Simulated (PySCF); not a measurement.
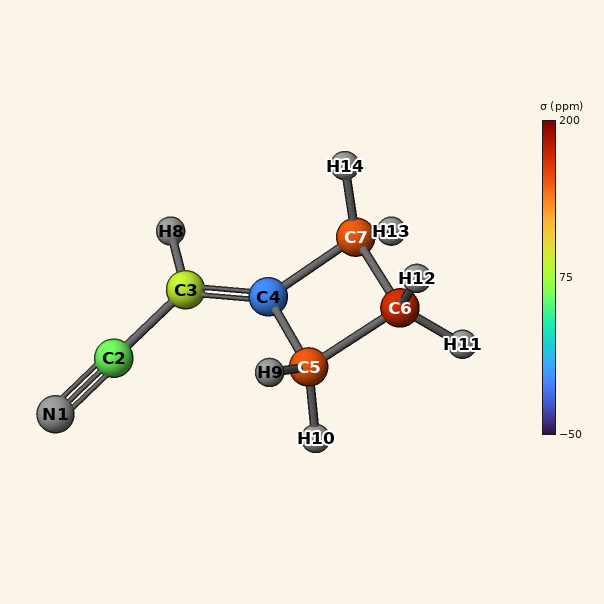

Atoms are coloured by their isotropic NMR shieldings (C only, the others grey). The geometry was computed by an optimisation with PBE0-D3(BJ)/def2-SVP. No frequency run is at hand to confirm it as a minimum. Level of theory: GIAO PBE0/pcSseg-1 NMR shielding, non-relativistic, IEF-PCM chloroform (PySCF 2.14.0).

Give the isotropic NMR shieldings of the C atoms atom by atom.

```json
{"atom": "C2", "σ (ppm)": "60.4"}
{"atom": "C3", "σ (ppm)": "87.3"}
{"atom": "C4", "σ (ppm)": "−6.4"}
{"atom": "C5", "σ (ppm)": "150.9"}
{"atom": "C6", "σ (ppm)": "167.8"}
{"atom": "C7", "σ (ppm)": "150.1"}
```

Run time: the PBE0/pcSseg-1 NMR shielding run behind this (14 atoms in its input) took 25 s (wall time) on one thread of Arm Neoverse N1, with a peak memory of 0.83 GiB. The host was shared with other jobs.
